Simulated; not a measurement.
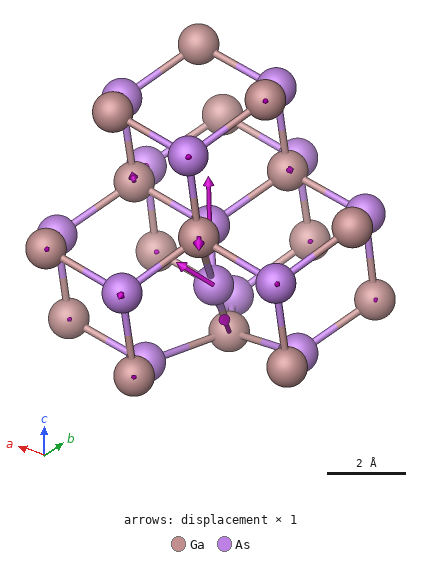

A relaxation of a defect cell of composition Ga₃₂As₃₃ (cell charge −3). The starting structure is drawn; purple arrows show the displacements, at their true length.

The picture is a ball-and-stick view of the atoms within 5.0 Å of the atom that moves most (axes of the cell of the calculation (origin shifted)), seen from a free direction.

The atoms of the start lie slightly off their symmetric places, so part of the fall in energy undoes that.

Theory: DFT, PBEsol, PAW, plane waves. (plane-wave cutoff 420 eV; k-point mesh 1 × 1 × 1; mesh shifted by (0.25, 0.25, 0.25); no spin polarisation; atoms relaxed in a fixed cell; force threshold 0.03 eV/Å; at most 80 steps)

> Describe the change and its energy.

After 16 geometry steps the energy has fallen by 25.239 eV per cell of the calculation. The largest force component goes from 49 to 0.019 eV/Å. The atom that moves furthest is an As atom (1.31 Å along [1 1 2]). By element the largest moves are As 1.31 Å, Ga 1.21 Å. The cell doesn't change. Near-neighbour distances that change, for instance: As–As 2.807 → 4.043 Å, As–As 4.282 → 3.170 Å, As–As 4.016 → 3.026 Å, As–Ga 1.565 → 2.448 Å. Bond angles that change, for instance: Ga–As–Ga 179.3° → 122.7°, As–Ga–As 62.6° → 115.0°, Ga–As–As 121.4° → 77.0°. Cost: 26 s on 1 × NVIDIA GB300 Max-Q with 8 threads of Arm Neoverse-V2, peak memory 2.3 GiB.

Limits of the set-up: the cell is charged, on a uniform background, and energies carry no finite-size correction.
